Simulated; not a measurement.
# Calculations on CH₆Si and related structures

**1. Relaxation**

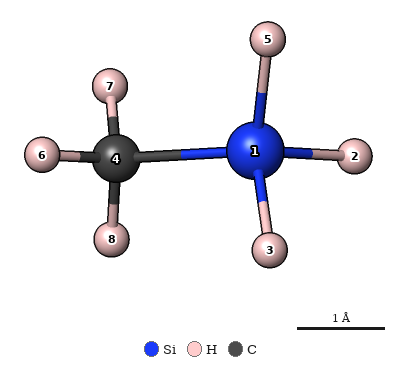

Starting structure of CH6Si. The picture is a ball-and-stick view, seen at a tilt.

It is one of the separated products of a reaction.

Computed with RKS PBE0-D4/def2-TZVP.

The input:
```yaml
crystal:
  periodic: [false, false, false]
  atoms:
    - {symbol: Si, position_ang: [-0.826342, 1.378180, 0.457459]}
    - {symbol: H, position_ang: [-1.548398, 2.671463, 0.655577]}
    - {symbol: H, position_ang: [-1.559125, 0.637642, -0.602453]}
    - {symbol: C, position_ang: [-0.799018, 0.457126, 2.084802]}
    - {symbol: H, position_ang: [0.537973, 1.722064, -0.022699]}
    - {symbol: H, position_ang: [-0.278443, -0.493646, 1.967900]}
    - {symbol: H, position_ang: [-0.289840, 1.045354, 2.851828]}
    - {symbol: H, position_ang: [-1.815924, 0.260428, 2.432382]}
basis:
  gaussian: {orbitals: def2-TZVP}
hamiltonian: {xc: pbe0, dispersion: d4}
relax: {f_tol: 0.005, max_steps: 200}
```

Command:
```bash
dft run in.yaml --threads 8 --pin off --events-out ev --progress --plain --max-ram 19148MiB
```

Predict the outcome.

Answer. The largest move after the best rigid fit is that of H2, 0.037 Å. By element the largest moves are H 0.037 Å, Si 0.034 Å, C 0.006 Å. Some distances before and after: Si1–H2 1.494 → 1.488 Å. Bond angles that change, for instance: H2–Si1–C4 108.5° → 110.7°. After 3 geometry steps the energy has fallen by 0.26 kcal/mol. The largest force component goes from 0.44 to 0.0032 eV/Å.

Step by step:

```tsv
step	E − E(0), kcal/mol	largest force component, eV/Å
0	0.00	0.4380
1	-0.23	0.0866
2	-0.25	0.0631
3	-0.26	0.0032
```

The structure at the end:

```xyz
8

Si   -0.8431    1.4069    0.4665
H    -1.5578    2.7012    0.6359
H    -1.5448    0.6223   -0.5854
C    -0.7992    0.4601    2.0791
H     0.5362    1.6963   -0.0114
H    -0.2754   -0.4905    1.9565
H    -0.2840    1.0347    2.8521
H    -1.8110    0.2475    2.4314
```

**2. Relaxation**

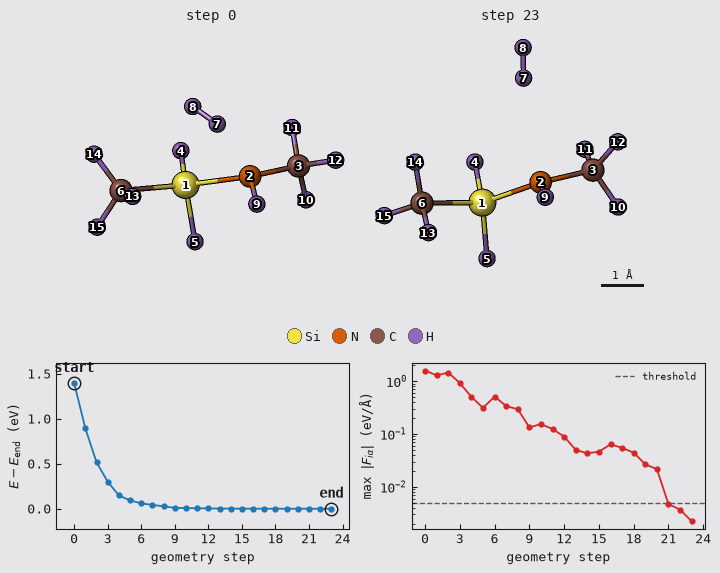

First and last geometry of a relaxation of C$_{2}$H$_{11}$NSi (started from a transition state, displaced along its imaginary mode), with the history of the run. Style: ball-and-stick. Shown at a tilt.

Computed with an electronic-structure code, RKS PBE0-D4/def2-TZVP. Set-up: force threshold 0.005 eV/Å; at most 200 steps.

What do the curves and the structures tell?

It converged. Over 23 geometry steps the energy falls by 1.397 eV. The largest force component goes from 1.6 to 0.0022 eV/Å. The largest move after the best rigid fit is that of H8, 1.72 Å. Largest moves by element: H 1.72 Å, Si 0.46 Å, N 0.31 Å, C 0.31 Å. Some distances before and after: Si1–H8 2.085 → 4.193 Å, Si1–H7 2.006 → 3.493 Å, N2–H7 1.507 → 2.620 Å, Si1–N2 1.809 → 1.722 Å. Bond angles that change, for instance: N2–Si1–H5 98.4° → 114.2°, N2–Si1–H4 114.5° → 106.6°, Si1–N2–C3 115.5° → 122.9°. Among other motions, groups turn about Si1–C6 by about 35°.

```csv
step,"E − E(0), eV","largest force component, eV/Å"
0,0.0000,1.5970
1,-0.5042,1.2918
2,-0.8809,1.4653
3,-1.0967,0.9251
4,-1.2493,0.5043
5,-1.3041,0.3139
6,-1.3371,0.5124
7,-1.3546,0.3386
8,-1.3700,0.2954
9,-1.3867,0.1335
10,-1.3892,0.1545
11,-1.3917,0.1245
12,-1.3933,0.0895
13,-1.3944,0.0501
14,-1.3953,0.0432
15,-1.3958,0.0464
16,-1.3961,0.0639
17,-1.3963,0.0547
18,-1.3965,0.0444
19,-1.3966,0.0267
20,-1.3966,0.0217
21,-1.3967,0.0047
22,-1.3967,0.0037
23,-1.3967,0.0022
```

**3. Reaction**

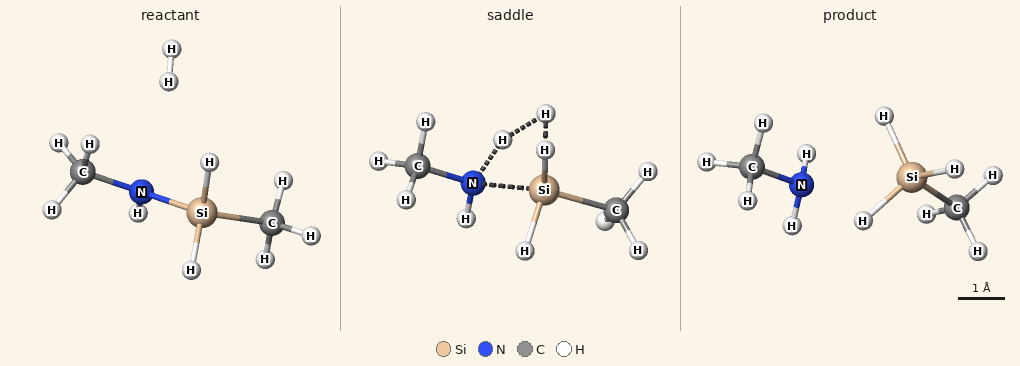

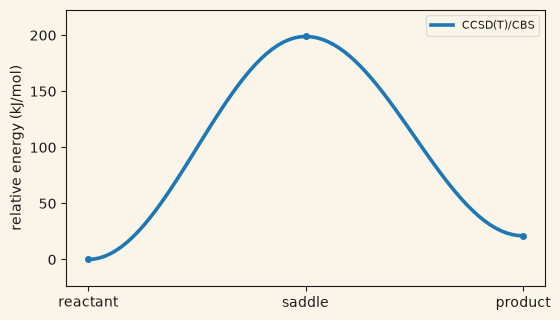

A reaction step of C2H11NSi, with its energy diagram. Style: ball-and-stick. Shown from a free direction. Dashed sticks mark bonds that form or break.

Stationary points at PBE0-D4/def2-TZVP, single-point energies with CCSD(T)/CBS (def2-TZVPP where no basis is named). The energies are electronic, without zero-point or thermal terms, and both ends are the minima reached downhill from the saddle, with any fragments still in contact. CCSD(T)/CBS stands for a frozen-core estimate: MP2 correlation extrapolated from def2-TZVPP and def2-QZVPP, CCSD(T) minus MP2 from the smaller set.

### What happens, and what does it cost?

Counted by bonded pieces, the reactant holds C₂H₉NSi + H₂ and the product holds CH₅N + CH₆Si. From the reactant over the saddle to the product, bonds form: H–Si (4.19 → 1.93 → 1.49 Å), H–N (2.62 → 1.19 → 1.01 Å). Bonds break: N–Si (1.72 → 1.87 → 3.21 Å), H–H (0.75 → 1.17 → 3.20 Å). The saddle has one imaginary mode, 1283i cm⁻¹. With CCSD(T)/CBS the barrier is 198.9 kJ/mol from the reactant and 177.7 kJ/mol from the product, and the product lies 21.1 kJ/mol above the reactant.

Wall times, where recorded: PBE0-D4/def2-TZVP relaxation (8 atoms), 1.1 s; PBE0-D4/def2-TZVP (15 atoms), 21 s; PBE0-D4/def2-TZVP vibrational analysis (3 runs, 15 atoms), 54 to 60 s each. They ran on 8 threads of Intel Xeon 6975P-C. Each time covers all that its run computed. The hosts were shared, so the times are rough. The program was a development build.
